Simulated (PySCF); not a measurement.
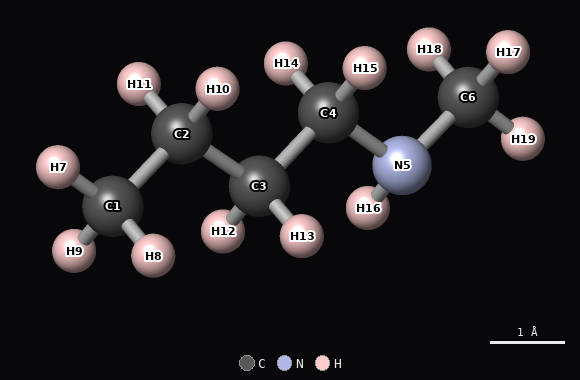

Starting structure of C5H13N. Style: ball-and-stick. Shown from a free direction.

The start comes from MMFF94s.

Method: PySCF 2.14.0, density-fitted response routines, PBE0-D3(BJ)/def2-SVP geometry optimisation, gas phase.

```xyz
19

C    -3.0179    0.4737    0.1610
C    -1.6404    0.5030   -0.4820
C    -0.5648   -0.0161    0.4730
C     0.8184    0.0165   -0.1809
N     1.8219   -0.4765    0.7629
C     3.1497   -0.4728    0.1643
H    -3.7710    0.8489   -0.5390
H    -3.0455    1.1006    1.0579
H    -3.2965   -0.5460    0.4453
H    -1.4063    1.5306   -0.7835
H    -1.6558   -0.1071   -1.3927
H    -0.8101   -1.0424    0.7748
H    -0.5592    0.5957    1.3840
H     0.8104   -0.6038   -1.0853
H     1.0565    1.0453   -0.4759
H     1.5837   -1.4259    1.0488
H     3.4507    0.5391   -0.1256
H     3.1966   -1.1261   -0.7131
H     3.8795   -0.8366    0.8942
```

What does the optimiser find from here?

After 7 geometry steps the energy has fallen by 1.91 kcal/mol. The largest force component goes from 1.5 to 0.013 eV/Å. H18 moves most after the best rigid fit: 0.083 Å. Largest moves by element: H 0.083 Å, C 0.037 Å, N 0.037 Å. Some distances before and after: C4–N5 1.463 → 1.442 Å, C4–H14 1.097 → 1.116 Å, C6–H18 1.095 → 1.113 Å, C3–H12 1.097 → 1.107 Å. Among the angles between lasting bonds that change: N5–C6–H18 111.5° → 114.7°, C4–N5–C6 111.1° → 114.2°, N5–C4–H14 110.3° → 113.0°. The run took roughly 60 core-seconds on a shared host.

Final geometry:

```xyz
19

C    -3.0385    0.4792    0.1649
C    -1.6579    0.5056   -0.4712
C    -0.5623   -0.0169    0.4462
C     0.8161   -0.0190   -0.1913
N     1.8324   -0.4582    0.7326
C     3.1613   -0.4827    0.1803
H    -3.8088    0.8704   -0.5170
H    -3.0660    1.0878    1.0830
H    -3.3304   -0.5464    0.4432
H    -1.4110    1.5377   -0.7774
H    -1.6677   -0.0874   -1.4030
H    -0.8157   -1.0459    0.7647
H    -0.5181    0.5845    1.3702
H     0.7866   -0.6256   -1.1281
H     1.0676    1.0081   -0.5152
H     1.5874   -1.3735    1.1032
H     3.4749    0.5406   -0.0863
H     3.2720   -1.1023   -0.7382
H     3.8779   -0.8561    0.9277
```

The end point in the same view:

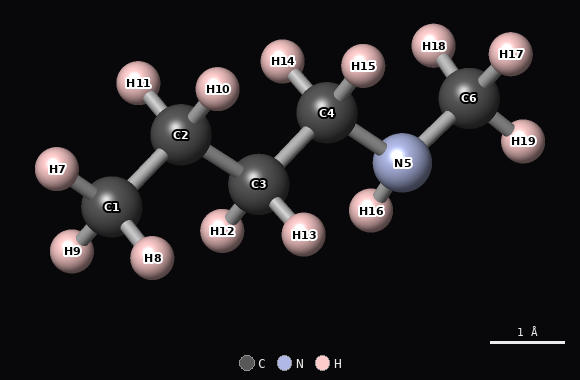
